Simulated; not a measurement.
TeWS (2H monolayer (Janus)), computed twice by G0W0.

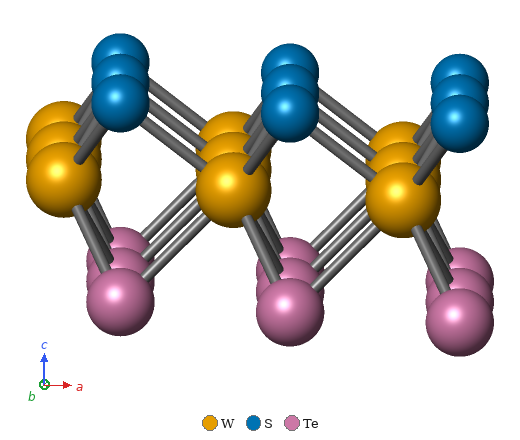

The structure (tungsten orange, sulfur blue, tellurium pink). 3×3×1 cells are drawn.

The cell holds 3 atoms: 1 W, 1 S and 1 Te. Its edges and angles: a = 3.317 Å, b = 3.317 Å, c = 30.000 Å, α = 90.0°, β = 90.0°, γ = 120.0°. Vacuum lies along c.

```xyz
3
Lattice="3.3167 0.0000 0.0000 -1.6584 2.8724 0.0000 0.0000 0.0000 30.0000" Properties=species:S:1:pos:R:3
W     0.0000    1.9149   15.2142
S     1.6584    0.9575   16.6911
Te    1.6584    0.9575   13.3089
```

The structure was relaxed with PBEsol. The runs that relaxed it are not among those shown. Spin-orbit coupling is left out unless a run names it.

The first (start PBEsol, 6×6×1 mesh, 91 empty bands, screening to 27 eV, PAW set soft_1 files; 4 threads of Arm Neoverse V2, shared host) gave, on its mesh: starting gap 1.37 eV, G0W0 gap 2.07 eV, mean of 1 + 4πα/V (set by the cell height) 3.42, 19 s.

The second gave: starting gap 1.37 eV, G0W0 gap 2.09 eV, mean of 1 + 4πα/V (set by the cell height) 3.32, 25 min.

Q: What was changed in the input? Choose among start, files, mesh, bands and cutoff, frequency model or another key.

Changed: empty bands from 91 to 1017 and screening cutoff (eV) from 27.0 to 135.0. The starting gap stayed, which rules out the functional and points to the GW step. Other changes could give like numbers; this is the one that was made.

Limits: not at the basis limit; coarse mesh for a sheet; no spin-orbit coupling.

[Paths, hosts, dates, memory and timing lines, banners, echoed tables and standing remarks are left out of the program output.]

[Logs are printed without paths, hosts, clocks, repeated set-up lines and the standing remarks that a program may print on its own settings, such as how far it seeks lower states.]

[Runs of the session that timed out or met a known fault of the program may be left out.]

[Cells called generated may have been cut or substituted from an entry of the Crystallography Open Database or the Materials Project.]

[Hosts, paths, dates, database ids (printed as entryN), source tags and the programs' standing remarks are cut or masked in the printed files.]
